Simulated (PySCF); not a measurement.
**NMR shielding calculation, with input and output: C5H10O**

- system: C5H10O, SMILES C=CCOCC
- method: GIAO KT3/pcSseg-1 NMR shielding, non-relativistic, IEF-PCM chloroform (PySCF 2.14.0)

The geometry comes from this level: GFN2-xTB. Figures and captions count atoms from 1; the log counts them from 0 in places.

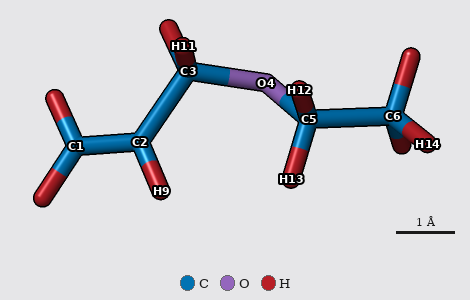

Fig. 1: The structure as given in the input (stick view, seen at a tilt; atoms are numbered from 1 in the order of the input).

## Input
```
{"job": {"xc": "KT3", "basis": "pcSseg-1", "solvent": "chloroform", "kind": "nmr", "pop": false}, "charge": 0, "multiplicity": 1}
C     -3.015497    -0.070131    -0.005359
C     -1.765917    -0.140035     0.411204
C     -0.735275     0.922623     0.154312
O      0.465355     0.441610    -0.408060
C      1.319905    -0.235473     0.487788
C      2.644841    -0.486527    -0.215162
H     -3.376467     0.772124    -0.572616
H     -3.732717    -0.844278     0.208949
H     -1.425011    -0.995544     0.978398
H     -1.120850     1.649176    -0.565992
H     -0.516742     1.447401     1.101859
H      1.476078     0.379785     1.389376
H      0.879411    -1.193007     0.803046
H      3.327616    -1.005905     0.451657
H      2.480393    -1.091051    -1.102514
H      3.087278     0.458176    -0.518628
```

The first line tells a small driver script what to run in PySCF; the rest is the geometry in Å.

Machine: 1 CPU thread, shared host.

Launch command:
```bash
OMP_NUM_THREADS=1 python <driver script> task.json out
```

## Log
```
coarse grid: 12720 points
cycle   1  E = -275.7395080552  dE =  4.480e-01  |g| = 7.319e-01  |ddm| = 3.399e+00
cycle   2  E = -275.5235885907  dE =  2.159e-01  |g| = 1.248e+00  |ddm| = 2.153e+00
cycle   3  E = -275.8521145584  dE = -3.285e-01  |g| = 1.877e-01  |ddm| = 1.639e+00
cycle   4  E = -275.8593724122  dE = -7.258e-03  |g| = 4.687e-02  |ddm| = 1.845e-01
cycle   5  E = -275.8598655639  dE = -4.932e-04  |g| = 1.190e-02  |ddm| = 4.107e-02
cycle   6  E = -275.8598812308  dE = -1.567e-05  |g| = 8.911e-03  |ddm| = 1.550e-02
cycle   7  E = -275.8599025211  dE = -2.129e-05  |g| = 1.306e-03  |ddm| = 7.351e-03
cycle   8  E = -275.8599028877  dE = -3.667e-07  |g| = 4.784e-04  |ddm| = 1.304e-03
final grid: 120968 points
cycle   9  E = -275.8940965324  dE = -1.760e-04  |g| = 1.636e-02  |ddm| = 4.724e-02
cycle  10  E = -275.8939669166  dE =  1.296e-04  |g| = 3.123e-02  |ddm| = 3.699e-02
cycle  11  E = -275.8941410286  dE = -1.741e-04  |g| = 1.310e-03  |ddm| = 2.618e-02
cycle  12  E = -275.8941413587  dE = -3.301e-07  |g| = 5.957e-04  |ddm| = 1.481e-03
cycle  13  E = -275.8941414404  dE = -8.164e-08  |g| = 2.313e-04  |ddm| = 5.689e-04
cycle  14  E = -275.8941414545  dE = -1.412e-08  |g| = 4.767e-05  |ddm| = 2.215e-04
cycle  15  E = -275.8941414551  dE = -6.224e-10  |g| = 5.998e-06  |ddm| = 4.605e-05
```

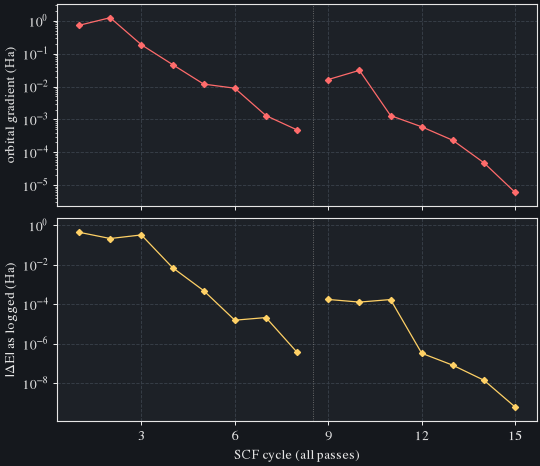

Fig. 2: Convergence of the self-consistent field: orbital gradient and size of the energy change against the SCF cycle. The dotted line marks the change from a coarse to the final integration grid. The first 8 cycles use a coarse grid, the final grid takes over at cycle 9, and the field converges after 15 cycles in all.

```
converged SCF energy = -275.8941414551

GIAO shielding tensors (ppm)
atom      isotropic    diamagn.    paramagn.     s11        s22        s33       span
  0 C       74.224     252.024    -177.800    -24.425     86.326    160.772    185.197
  1 C       53.530     258.150    -204.619    -58.817     54.523    164.884    223.701
  2 C      106.755     245.118    -138.363     81.058     92.580    146.627     65.569
  3 O      266.895     400.008    -133.113    238.621    263.811    298.252     59.631
  4 C      115.172     247.144    -131.973     79.959    104.415    161.140     81.181
  5 C      166.373     247.157     -80.784    151.550    163.392    184.178     32.628
  6 H       26.503      30.846      -4.344     23.589     26.026     29.893      6.304
  7 H       26.519      28.937      -2.418     23.809     25.614     30.133      6.324
  8 H       25.119      33.450      -8.331     22.473     23.396     29.489      7.017
  9 H       27.374      31.720      -4.346     23.198     26.827     32.097      8.899
 10 H       27.337      30.634      -3.297     23.624     27.736     30.651      7.027
 11 H       28.351      31.436      -3.085     25.020     27.838     32.196      7.177
 12 H       27.459      32.797      -5.338     22.354     28.495     31.530      9.176
 13 H       30.563      27.691       2.872     26.935     27.893     36.862      9.928
 14 H       30.445      30.419       0.026     26.864     28.831     35.640      8.776
 15 H       30.434      29.463       0.971     26.955     28.625     35.722      8.767
```

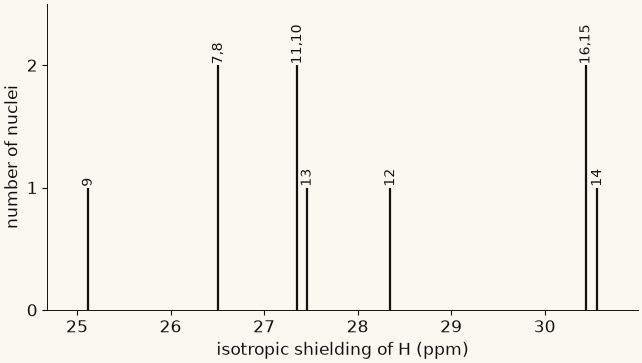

Fig. 3: Isotropic shieldings of the hydrogen nuclei in this fixed geometry, labelled by atom number; shielding grows to the right, so chemical shift grows to the left. The least shielded is H9 (25.1 ppm), the most shielded H14 (30.6 ppm).

## Summary

```json
{"quantity": "outcome", "value": "converged"}
{"quantity": "total energy", "value": "−275.894141 hartree"}
{"quantity": "HOMO", "value": "−5.95 eV"}
{"quantity": "LUMO", "value": "−0.74 eV"}
{"quantity": "dipole moment", "value": "1.38 D"}
{"quantity": "isotropic shielding, C", "value": "53.5 to 166.4 ppm"}
{"quantity": "isotropic shielding, O", "value": "266.9 ppm"}
{"quantity": "isotropic shielding, H", "value": "25.1 to 30.6 ppm"}
{"quantity": "wall time", "value": "13 s"}
{"quantity": "peak memory", "value": "0.9 GiB"}
```

Hardware used: one thread of Intel Xeon Platinum 8488C. The machine was shared with other jobs.
